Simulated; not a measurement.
Input

```
crystal:
  periodic: [false, false, false]
  atoms:
    - {symbol: B, position_ang: [-0.972109, 0.808765, -0.919194]}
    - {symbol: O, position_ang: [-0.470568, -0.342089, 0.134441]}
    - {symbol: C, position_ang: [0.836785, -0.398270, 0.729732]}
    - {symbol: O, position_ang: [-1.697798, 0.357482, -1.816682]}
    - {symbol: H, position_ang: [-0.732002, -1.156747, -0.316920]}
    - {symbol: F, position_ang: [-0.404876, 1.924200, -0.454553]}
    - {symbol: H, position_ang: [0.831875, -1.150804, 1.516735]}
    - {symbol: H, position_ang: [1.018976, 0.585922, 1.151334]}
    - {symbol: H, position_ang: [1.589718, -0.628460, -0.024995]}
basis:
  gaussian: {orbitals: def2-TZVPP}
hamiltonian: {xc: pbe0, dispersion: d4}
output: {orbitals: {seedname: orbitals}}
```

Command:

```sh
dft run in.yaml --threads 4 --pin off --events-out ev --progress --plain --max-ram 9574MiB
```

The product side of a reaction path; geometry: PBE0-D4/def2-TZVP.

Theory: RKS PBE0-D4/def2-TZVPP.

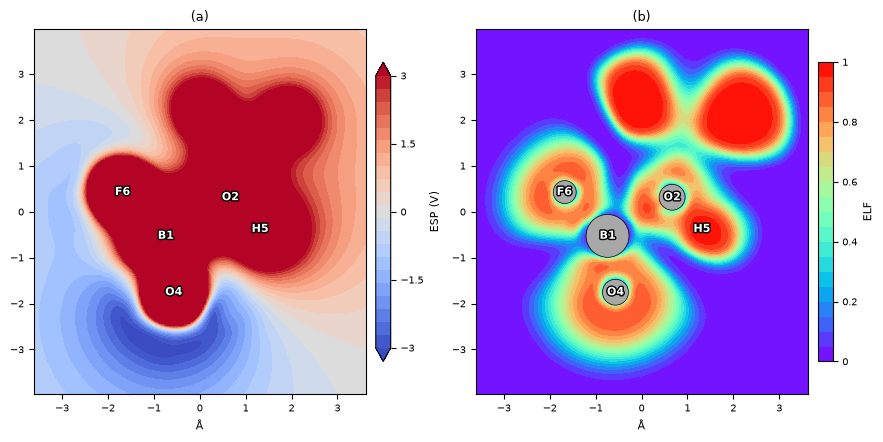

CH4BFO2. (a) molecular electrostatic potential; (b) electron localisation function on the plane of atoms O2, B1 and F6. Grey discs cover the atomic cores in the ELF map.

**Read the bonding off the picture.**

Atoms in the plane: B, O, H and F.
B–O (1.24 Å): the ELF peaks at about 0.85 between the atoms; a polar covalent bond.
B–F (1.33 Å): the ELF peaks at about 0.85 between the atoms (a shared but strongly polarised pair).
O–H (0.97 Å): the ELF climbs to about 1 towards the hydrogen, as it does in any bond to H (an ordinary covalent bond to hydrogen).
The ELF also peaks beside O4 and F6, away from the bonds: lone-pair regions.
Outside the dense part of the molecule the potential is most negative (−3.2 V) near O4.

Cost: the PBE0-D4/def2-TZVPP run behind this (9 atoms in its input) needed 6 s (wall time) on 4 threads of Intel Xeon at 2.5 GHz. The host was shared, and the program was a development build.
